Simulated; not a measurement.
# Mg: which structure is lowest, part 3 of 4

Aim: relax 2 candidate structures of Mg by the same steps and rank them by energy.

DFT PBE, scalar-relativistic, plane waves, PAW. Earlier steps stand in the parts before.

## 7. A loose first relaxation (candidate B)

File input.yaml:

```yaml
crystal:
  lattice:
    - [1.9870683494, 1.1472344464, 3.4593056597]
    - [-1.9870683494, 1.1472344464, 3.4593056597]
    - [0.0, -2.2944688928, 3.4593056597]
  atoms:
    - { symbol: Mg, position: [0.23364, 0.23364, 0.23364] }
    - { symbol: Mg, position: [0.76636, 0.76636, 0.76636] }
basis:
  ecutwfc: 420
kpoints:
  mp_grid: { grid: [6, 6, 6] }
hamiltonian:
  xc: pbe
scf:
  occupations: { method: gaussian, width: 0.1 }
  lower_state_search: "off"
output:
  forces: true
  stress: true
  eigenvalues: true
relax:
  adjacent_minimum: "off"
  f_tol: 0.04
  max_steps: 70
  cell: { stress_tol: 0.4 }
```

Log:

```text
Warning: RAYON_NUM_THREADS=1 ignored (pool sized by the plan → 1); use --threads N
Engine: dft, x86_64-unknown-linux-gnu
Pseudopotentials: kind: paw
Pseudopotential: Mg, paw, valence charge 10, recommended cutoff 420 eV (normal), Mg.paw
Functional definition: PBE
  parameter kappa = 0.804
  parameter beta = 0.06672455060314922
  exchange = pbe_x(kappa = kappa, mu = beta*pi^2/3)
  correlation = pbe_c(beta = beta)
Crystal: 2 atoms, lattice volume = 47.316 Å³
Basis set: ecut = 420 eV, 929 PW (Γ), exchange–correlation on 60×60×60 points (8 copies of the dense FFT grid, shifted against one another)
Bands: 14, of which v1, the nominal top of the filled ones, is band 10 counted from 1 (9 counted from 0)
Symmetry: 12 space group operations
Space group: R-3m (ITA 166), of the structure as read, at distance tolerance 3.6e-5 Å
k-points: 32 of 216
Non-local potential: Mg, projectors of the file, l = 0: 3, l = 1: 2, l = 2: 1
PAW form: soft (Blöchl's): semilocal exchange-correlation on the pseudo side does not see the compensation charge
PAW one-centre angular grid: Mg, 110 points (default); XC on 64 Gauss nodes
Initial density: superposition of atomic densities (neutral atoms: chi_scale 0, normalization atom), corrected by the library's trained network
Initial wavefunctions: pseudopotential atomic-orbital guess
Functional: x = pbe(κ = 0.804, μ = 0.2195149727645171), c = pbe(β = 0.06672455060314922)
SCF iter   1: F=—  HF=-3846.501938 eV  |F-HF|=—  |Δ(HF+E_count)|=         —  Δρ=1.09e-3  dr2=1.15e-3  ethr=1.77e-3  ⟨swp⟩=5.0  Hψ=2300  notcnv=0
preconditioner: auto → Kerker (q_TF=auto, 2.364 Å⁻¹)  [metal: Δε(μ)=0.080 eV  Ē_g=6.384 eV  σ=0.100 eV  W_gap=0.42  n_scr=14 (ndim 8)  ℏωp=10.8 eV  f_vac=0.000  D(μ)=1.13/eV (n_scr^D=8)]
SCF iter   2: F=—  HF=-3846.501398 eV  |F-HF|=—  |Δ(HF+E_count)|=   5.40e-4  Δρ=7.79e-4  dr2=5.68e-4  ethr=5.76e-6  ⟨swp⟩=2.5  Hψ=929  notcnv=0  defer=1
SCF iter   3: F=—  HF=-3846.501313 eV  |F-HF|=—  |Δ(HF+E_count)|=   8.49e-5  Δρ=3.85e-4  dr2=6.18e-5  ethr=2.84e-6  ⟨swp⟩=2.2  Hψ=745  notcnv=0  defer=1
SCF iter   4: F=—  HF=-3846.501277 eV  |F-HF|=—  |Δ(HF+E_count)|=   3.56e-5  Δρ=1.95e-4  dr2=7.32e-6  ethr=3.09e-7  ⟨swp⟩=2.2  Hψ=758  notcnv=0  defer=1
SCF iter   5: F=—  HF=-3846.501271 eV  |F-HF|=—  |Δ(HF+E_count)|=   6.73e-6  Δρ=9.83e-5  dr2=1.36e-6  ethr=3.66e-8  ⟨swp⟩=2.0  Hψ=758  notcnv=0  defer=1
SCF iter   6: F=—  HF=-3846.501269 eV  |F-HF|=—  |Δ(HF+E_count)|=   1.89e-6  Δρ=4.20e-5  dr2=2.66e-7  ethr=6.79e-9  ⟨swp⟩=2.0  Hψ=696  notcnv=0  defer=1
SCF iter   7: F=-3846.501268 eV  HF=-3846.501268 eV  |F-HF|=4.47e-8  |Δ(HF+E_count)|=   3.67e-7  Δρ=1.15e-5  dr2=2.09e-8  ethr=5.00e-10  ⟨swp⟩=4.8  Hψ=1464  notcnv=0
SCF 1 converged in 7 iterations: F = -3846.501268 eV  dr2 = 2.09e-8
relax step   1: F+E_penalty+E_count = -3846.50126824 eV  Δ(F+E_penalty+E_count) = +0.000e0 eV  max|allowed force component| = 1.306e0 eV/Å  Δτ_max = 0.0000 Å  P = +5.969 GPa  Ω = 47.316 Å³  (7 SCF iters, dr2 threshold 1.00e-7 eV, accepted)
Crystal: 2 atoms, lattice volume = 49.934 Å³
Basis set: ecut = 420 eV, 977 PW (Γ), exchange–correlation on 60×60×60 points (8 copies of the dense FFT grid, shifted against one another)
Initial density: handed on by an earlier stage of this run
Initial wavefunctions: those handed on with the density
iter 1 solved again at ethr=1.72e-5 eV; its pass at ethr=3.10e-3 eV (dr2=3.44e-3 eV) is discarded
SCF iter   1: F=—  HF=-3846.799443 eV  |F-HF|=—  |Δ(HF+E_count)|=         —  Δρ=2.02e-3  dr2=3.37e-3  ethr=1.72e-5  ⟨swp⟩=2.2  Hψ=3430  notcnv=0
preconditioner: auto → Kerker (q_TF=auto, 2.342 Å⁻¹)  [metal: Δε(μ)=0.085 eV  Ē_g=6.188 eV  σ=0.100 eV  W_gap=0.45  n_scr=14 (ndim 8)  ℏωp=10.5 eV  f_vac=0.000  D(μ)=1.52/eV (n_scr^D=14)]
SCF iter   2: F=—  HF=-3846.797810 eV  |F-HF|=—  |Δ(HF+E_count)|=   1.63e-3  Δρ=1.30e-3  dr2=1.41e-3  ethr=1.68e-5  ⟨swp⟩=1.0  Hψ=448  notcnv=0
SCF iter   3: F=—  HF=-3846.797231 eV  |F-HF|=—  |Δ(HF+E_count)|=   5.78e-4  Δρ=2.36e-4  dr2=4.95e-5  ethr=7.07e-6  ⟨swp⟩=2.0  Hψ=529  notcnv=0
SCF iter   4: F=—  HF=-3846.797214 eV  |F-HF|=—  |Δ(HF+E_count)|=   1.74e-5  Δρ=4.85e-5  dr2=1.38e-6  ethr=2.48e-7  ⟨swp⟩=2.2  Hψ=581  notcnv=0
SCF iter   5: F=—  HF=-3846.797214 eV  |F-HF|=—  |Δ(HF+E_count)|=   1.48e-7  Δρ=2.03e-5  dr2=2.18e-7  ethr=1.00e-9  ⟨swp⟩=6.6  Hψ=2518  notcnv=0
SCF iter   6: F=-3846.797214 eV  HF=-3846.797214 eV  |F-HF|=2.20e-9  |Δ(HF+E_count)|=   5.92e-8  Δρ=5.16e-6  dr2=1.80e-8  ethr=1.00e-9  ⟨swp⟩=3.9  Hψ=1273  notcnv=0
SCF 2 converged in 6 iterations: F = -3846.797214 eV  dr2 = 1.80e-8
relax step   2: F+E_penalty+E_count = -3846.79721387 eV  Δ(F+E_penalty+E_count) = -2.959e-1 eV  max|allowed force component| = 1.883e-1 eV/Å  Δτ_max = 0.1950 Å  P = +2.735 GPa  Ω = 49.934 Å³  energy of the carried Pulay correction = -4.946e-5 eV  (6 SCF iters, dr2 threshold 2.00e-7 eV, accepted)
Crystal: 2 atoms, lattice volume = 52.487 Å³
Basis set: ecut = 420 eV, 1015 PW (Γ), exchange–correlation on 60×60×60 points (8 copies of the dense FFT grid, shifted against one another)
iter 1 solved again at ethr=2.36e-6 eV; its pass at ethr=3.10e-3 eV (dr2=4.71e-4 eV) is discarded
SCF iter   1: F=—  HF=-3846.874159 eV  |F-HF|=—  |Δ(HF+E_count)|=         —  Δρ=8.78e-4  dr2=4.59e-4  ethr=2.36e-6  ⟨swp⟩=2.1  Hψ=3501  notcnv=0
preconditioner: auto → Kerker (q_TF=auto, 2.323 Å⁻¹)  [metal: Δε(μ)=0.103 eV  Ē_g=6.009 eV  σ=0.100 eV  W_gap=0.47  n_scr=14 (ndim 8)  ℏωp=10.3 eV  f_vac=0.000  D(μ)=1.60/eV (n_scr^D=14)]
SCF iter   2: F=—  HF=-3846.874105 eV  |F-HF|=—  |Δ(HF+E_count)|=   5.46e-5  Δρ=6.24e-4  dr2=2.42e-4  ethr=2.30e-6  ⟨swp⟩=1.0  Hψ=448  notcnv=0
SCF iter   3: F=—  HF=-3846.874116 eV  |F-HF|=—  |Δ(HF+E_count)|=   1.09e-5  Δρ=1.40e-4  dr2=1.17e-5  ethr=1.21e-6  ⟨swp⟩=2.0  Hψ=504  notcnv=0
SCF iter   4: F=—  HF=-3846.874117 eV  |F-HF|=—  |Δ(HF+E_count)|=   1.15e-6  Δρ=3.41e-5  dr2=9.58e-7  ethr=5.84e-8  ⟨swp⟩=2.1  Hψ=649  notcnv=0
SCF iter   5: F=-3846.874117 eV  HF=-3846.874116 eV  |F-HF|=2.30e-8  |Δ(HF+E_count)|=   2.93e-7  Δρ=1.30e-5  dr2=1.15e-7  ethr=1.00e-9  ⟨swp⟩=5.3  Hψ=2230  notcnv=0
SCF 3 converged in 5 iterations: F = -3846.874117 eV  dr2 = 1.15e-7
relax step   3: F+E_penalty+E_count = -3846.87411651 eV  Δ(F+E_penalty+E_count) = -7.690e-2 eV  max|allowed force component| = 8.147e-2 eV/Å  Δτ_max = 0.0139 Å  P = +1.006 GPa  Ω = 52.487 Å³  energy of the carried Pulay correction = -9.522e-5 eV  (5 SCF iters, dr2 threshold 2.00e-7 eV, accepted)
[... from here on, the SCF cycles and remarks between the steps are left out ...]
relax step   4: F+E_penalty+E_count = -3846.95280553 eV  Δ(F+E_penalty+E_count) = -7.869e-2 eV  max|allowed force component| = 3.777e-2 eV/Å  Δτ_max = 0.0061 Å  P = -0.014 GPa  Ω = 53.648 Å³  energy of the carried Pulay correction = -1.153e-4 eV  (5 SCF iters, dr2 threshold 2.00e-7 eV, accepted)
relax step   5: F+E_penalty+E_count = -3847.03961051 eV  Δ(F+E_penalty+E_count) = -8.680e-2 eV  max|allowed force component| = 4.066e-2 eV/Å  Δτ_max = 0.0003 Å  P = -0.714 GPa  Ω = 53.923 Å³  energy of the carried Pulay correction = -1.199e-4 eV  (4 SCF iters, dr2 threshold 2.00e-7 eV, accepted)
relax step   6: F+E_penalty+E_count = -3847.12477749 eV  Δ(F+E_penalty+E_count) = -8.517e-2 eV  max|allowed force component| = 9.467e-3 eV/Å  Δτ_max = 0.0043 Å  P = -0.841 GPa  Ω = 52.610 Å³  energy of the carried Pulay correction = -9.736e-5 eV  (5 SCF iters, dr2 threshold 2.00e-7 eV, accepted)
relax step   7: F+E_penalty+E_count = -3847.24001499 eV  Δ(F+E_penalty+E_count) = -1.152e-1 eV  max|allowed force component| = 3.490e-4 eV/Å  Δτ_max = 0.0012 Å  P = -0.614 GPa  Ω = 50.125 Å³  energy of the carried Pulay correction = -5.298e-5 eV  (5 SCF iters, dr2 threshold 2.00e-7 eV, accepted)
relax step   8: F+E_penalty+E_count = -3847.36033917 eV  Δ(F+E_penalty+E_count) = -1.203e-1 eV  max|allowed force component| = 6.735e-3 eV/Å  Δτ_max = 0.0006 Å  P = -0.537 GPa  Ω = 47.782 Å³  energy of the carried Pulay correction = -9.009e-6 eV  (5 SCF iters, dr2 threshold 2.00e-7 eV, accepted)
relax step   9: F+E_penalty+E_count = -3847.39362052 eV  Δ(F+E_penalty+E_count) = -3.328e-2 eV  max|allowed force component| = 1.250e-2 eV/Å  Δτ_max = 0.0017 Å  P = +0.223 GPa  Ω = 44.696 Å³  energy of the carried Pulay correction = +5.232e-5 eV  (5 SCF iters, dr2 threshold 2.00e-7 eV, accepted)
relax step  10: F+E_penalty+E_count = -3847.39449645 eV  Δ(F+E_penalty+E_count) = -8.759e-4 eV  max|allowed force component| = 8.325e-3 eV/Å  Δτ_max = 0.0003 Å  P = -0.280 GPa  Ω = 45.236 Å³  energy of the carried Pulay correction = +4.129e-5 eV  (4 SCF iters, dr2 threshold 2.00e-7 eV, accepted)
relax step  11: F+E_penalty+E_count = -3847.39759410 eV  Δ(F+E_penalty+E_count) = -3.098e-3 eV  max|allowed force component| = 2.493e-2 eV/Å  Δτ_max = 0.0029 Å  P = -0.100 GPa  Ω = 45.557 Å³  energy of the carried Pulay correction = +3.479e-5 eV  (4 SCF iters, dr2 threshold 2.00e-7 eV, accepted)
relax step  12: F+E_penalty+E_count = -3847.46332974 eV  Δ(F+E_penalty+E_count) = -6.574e-2 eV  max|allowed force component| = 2.488e-2 eV/Å  Δτ_max = 0.0000 Å  P = +1.488 GPa  Ω = 45.557 Å³  stress off target by 4.27e0 GPa  SCF on the basis re-selected at this cell (its energy is not comparable with the rows above)  (6 SCF iters)
relax step  13: F+E_penalty+E_count = -3847.48578087 eV  Δ(F+E_penalty+E_count) = -2.245e-2 eV  max|allowed force component| = 1.411e-3 eV/Å  Δτ_max = 0.0020 Å  P = +0.719 GPa  Ω = 46.133 Å³  energy of the carried Pulay correction = -7.326e-6 eV  (4 SCF iters, dr2 threshold 2.00e-7 eV, accepted)
relax step  14: F+E_penalty+E_count = -3847.49966714 eV  Δ(F+E_penalty+E_count) = -1.389e-2 eV  max|allowed force component| = 6.172e-2 eV/Å  Δτ_max = 0.0061 Å  P = +0.172 GPa  Ω = 46.279 Å³  energy of the carried Pulay correction = -2.560e-6 eV  (4 SCF iters, dr2 threshold 2.00e-7 eV, accepted)
relax step  15: F+E_penalty+E_count = -3847.50045536 eV  Δ(F+E_penalty+E_count) = -7.882e-4 eV  max|allowed force component| = 2.939e-2 eV/Å  Δτ_max = 0.0092 Å  P = -0.011 GPa  Ω = 46.582 Å³  energy of the carried Pulay correction = -9.559e-6 eV  (4 SCF iters, dr2 threshold 2.00e-7 eV, accepted)
iter 1 solved again at ethr=2.26e-8 eV; its pass at ethr=3.10e-3 eV (dr2=4.51e-6 eV) is discarded
SCF iter   1: F=—  HF=-3847.500489 eV  |F-HF|=—  |Δ(HF+E_count)|=         —  Δρ=6.21e-5  dr2=6.87e-8  ethr=2.26e-8  ⟨swp⟩=4.0  Hψ=3649  notcnv=0
preconditioner: auto → Kerker (q_TF=auto, 2.370 Å⁻¹)  [metal: Δε(μ)=0.068 eV  Ē_g=6.806 eV  σ=0.100 eV  W_gap=0.36  n_scr=14 (ndim 8)  ℏωp=10.9 eV  f_vac=0.000  D(μ)=1.49/eV (n_scr^D=14)]
SCF iter   2: F=—  HF=-3847.500468 eV  |F-HF|=—  |Δ(HF+E_count)|=   2.13e-5  Δρ=3.16e-5  dr2=2.52e-8  ethr=3.43e-10  ⟨swp⟩=2.1  Hψ=714  notcnv=0
SCF iter   3: F=—  HF=-3847.500470 eV  |F-HF|=—  |Δ(HF+E_count)|=   1.64e-6  Δρ=1.71e-6  dr2=2.07e-9  ethr=1.26e-10  ⟨swp⟩=2.0  Hψ=523  notcnv=0
SCF iter   4: F=-3847.500470 eV  HF=-3847.500470 eV  |F-HF|=6.65e-10  |Δ(HF+E_count)|=  4.47e-10  Δρ=8.47e-7  dr2=2.30e-10  ethr=6.40e-12  ⟨swp⟩=4.3  Hψ=1426  notcnv=0
SCF 16 converged in 4 iterations: F = -3847.500470 eV  dr2 = 2.30e-10
relax step  16: F+E_penalty+E_count = -3847.50046963 eV  Δ(F+E_penalty+E_count) = -1.428e-5 eV  max|allowed force component| = 2.939e-2 eV/Å  Δτ_max = 0.0000 Å  P = -0.010 GPa  Ω = 46.582 Å³  stress off target by 8.77e-2 GPa  SCF on the basis re-selected at this cell (its energy is not comparable with the rows above)  (4 SCF iters)
basis re-selected at this cell: Δ(F+E_penalty+E_count) = -1.428e-5 eV, ΔP = +0.002 GPa vs the last step (what re-selecting the basis moved, of the pressure what is left beyond the Pulay correction that the steps carried, after the strain that the cell walked since its last selection, with what the two solves' SCF thresholds leave and, on support functions, any second-order correction that the steps lacked; it is no measure of the basis error at this ecutwfc). This SCF's stress stands 8.77e-2 GPa from its target on what of the cell is left free (relax.cell.stress_tol is 4.00e-1 GPa) and its largest allowed force component is 2.94e-2 eV/Å (relax.f_tol is 4.00e-2 eV/Å): within both
SCF converged after 4 iterations
Free energy (F): -3847.500470 eV
Harris-Foulkes:  -3847.500470 eV  (|F-HF|=6.65e-10)
Internal energy: -3847.493001 eV  (E = F + TS)
E sigma→0 (E₀):  -3847.496736 eV
Entropy (-TS):   -0.007468 eV (-3.734 meV/atom)
Fermi energy:    5.522258 eV
--- Per-component energies (eV) ---
  E_band       = -717.458003
  E_kinetic    = 149.568079
  E_local      = -3253.926470  (includes V_loc(G=0)·N_el)
  E_nonlocal   = 191.466672
  E_hartree    = 1162.663822
  E_xc         = -56.710222
  E_vxc        = -73.153593  (∫ρ·V_xc dr)
  E_paw        = -585.138559  (= ΣΔE_a)
  E_vpaw       = -56.740442  (= ΣTr[D̂ρ^β])
  E_aug_tail   = -0.000005  (compensation charges beyond the density's cutoff)
  E_ewald      = -1455.416318
  E_smearing   = -0.007468  (= −TS)
  E_closure    = 0.000000  (closes the sum)
  Σ components = -3847.500470   (vs F -3847.500470, Δ=0.00e0)
--- Forces (eV/Å), atoms counted from 1 ---
  atom   1  Mg     0.00000000    -0.00000000     0.02939445
  atom   2  Mg    -0.00000000     0.00000000    -0.02939445
  max |Σ_I F_I| component: 3.61e-20 eV/Å
--- Stress (GPa, compression-positive) ---
        0.029435      -0.000000      -0.000000
        0.000000       0.029435       0.000000
       -0.000000       0.000000      -0.087675
  P = ⅓ Tr σ = -0.0096 GPa (-0.096 kbar)
--- Band table (eV; the first three rows and the last of 32) ---
  k-point 0: bands = ["-70.4877", "-70.4839", "-37.2613", "-37.2329", "-37.2329", "-37.2262", "-37.2262", "-37.2247", "-1.3387", "4.2273", "4.8985", "16.0353", "16.0353", "16.5521"]
  k-point 1: bands = ["-70.4871", "-70.4839", "-37.2583", "-37.2367", "-37.2335", "-37.2310", "-37.2277", "-37.2266", "-0.8008", "4.3402", "5.7788", "11.5599", "13.6175", "14.2568"]
  k-point 2: bands = ["-70.4858", "-70.4839", "-37.2506", "-37.2441", "-37.2410", "-37.2345", "-37.2323", "-37.2311", "0.7936", "5.2434", "6.7155", "8.2964", "9.9567", "13.1647"]
  k-point 31: bands = ["-70.4859", "-70.4857", "-37.2435", "-37.2427", "-37.2296", "-37.2296", "-37.2294", "-37.2294", "0.1528", "0.1791", "11.5044", "11.5071", "15.8003", "15.8003"]
--- Relaxed structure (14 steps of the walk, 14 accepted, 2 SCFs on fresh bases) ---
  F+E_penalty+E_count = -3847.50046963 eV   max|allowed force component| = 2.939e-2 eV/Å   (the final SCF, on the basis selected at the relaxed cell)
  cell:  # Å, volume = 46.5815 Å³
    - [1.6409578835121348, 0.9474074757745696, 4.99376407316165]
    - [-1.6409578835121343, 0.9474074757745696, 4.99376407316165]
    - [1.1946873657181716e-16, -1.8948149515491393, 4.99376407316165]
  atoms:
    - { symbol: Mg, position: [0.24971198236403322, 0.24971198236403322, 0.2497119823640332] }
    - { symbol: Mg, position: [0.7502880176359669, 0.7502880176359668, 0.7502880176359668] }
```

Wall time 17 s (1 thread of an x86-64 CPU, shared host); peak memory 0.4 GiB.

The steps of the relaxation:

| step | E - E(step 1) (eV/cell) | largest force component (eV/Å) | pressure (GPa) | volume (Å³) |
| --- | --- | --- | --- | --- |
| 1 | 0.0000 | 1.3055 | 5.97 | 47.32 |
| 2 | -0.2959 | 0.1883 | 2.74 | 49.93 |
| 3 | -0.3728 | 0.0815 | 1.01 | 52.49 |
| 4 | -0.4515 | 0.0378 | -0.01 | 53.65 |
| 5 | -0.5383 | 0.0407 | -0.71 | 53.92 |
| 6 | -0.6235 | 0.0095 | -0.84 | 52.61 |
| 7 | -0.7387 | 0.0003 | -0.61 | 50.13 |
| 8 | -0.8591 | 0.0067 | -0.54 | 47.78 |
| 9 | -0.8924 | 0.0125 | 0.22 | 44.70 |
| 10 | -0.8932 | 0.0083 | -0.28 | 45.24 |
| 11 | -0.8963 | 0.0249 | -0.10 | 45.56 |
| 12 | -0.9621 | 0.0249 | 1.49 | 45.56 |
| 13 | -0.9845 | 0.0014 | 0.72 | 46.13 |
| 14 | -0.9984 | 0.0617 | 0.17 | 46.28 |
| 15 | -0.9992 | 0.0294 | -0.01 | 46.58 |
| 16 | -0.9992 | 0.0294 | -0.01 | 46.58 |

Step 1 is the start. Steps 12, 16 each repeat the geometry before them on a plane-wave basis chosen anew, so the energy can jump there without any move.

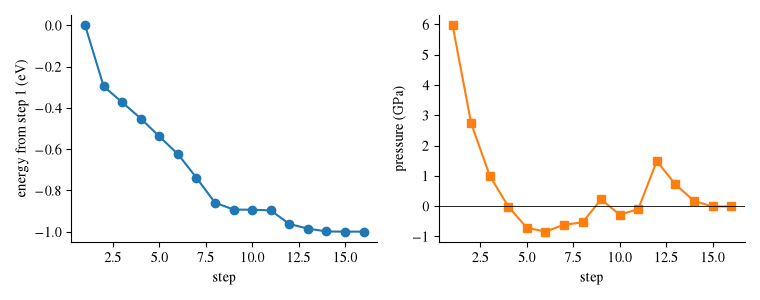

Energy and pressure along the relaxation.

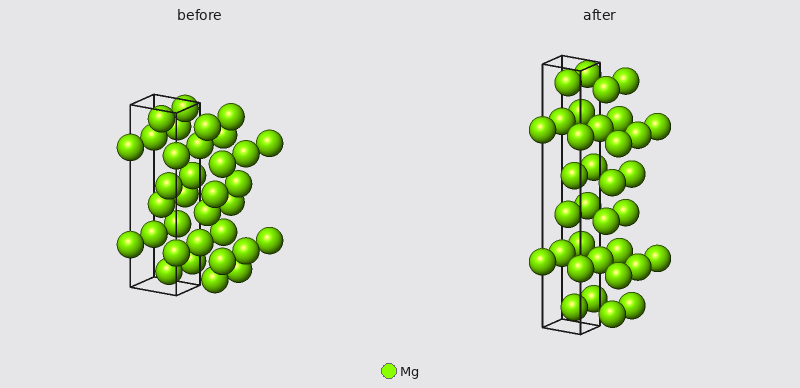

The structure before (left) and after (right) the relaxation, drawn at the same scale.

Lengths and angles in the start's conventional setting:

|  | before | after | change |
| --- | --- | --- | --- |
| a (Å) | 3.974 | 3.282 | -17.4 % |
| b (Å) | 3.974 | 3.282 | -17.4 % |
| c (Å) | 10.378 | 14.981 | +44.4 % |
| volume (Å³/atom) | 23.66 | 23.29 | -1.6 % |
| shortest distance (Å) | 2.683 | 3.128 | +16.6 % |
| space group (0.01 Å) | R-3m | R-3m | same |

The run keeps the 12 symmetry operations of the start, so it could not have lowered the symmetry.

(Continued in part 4 of 4.)
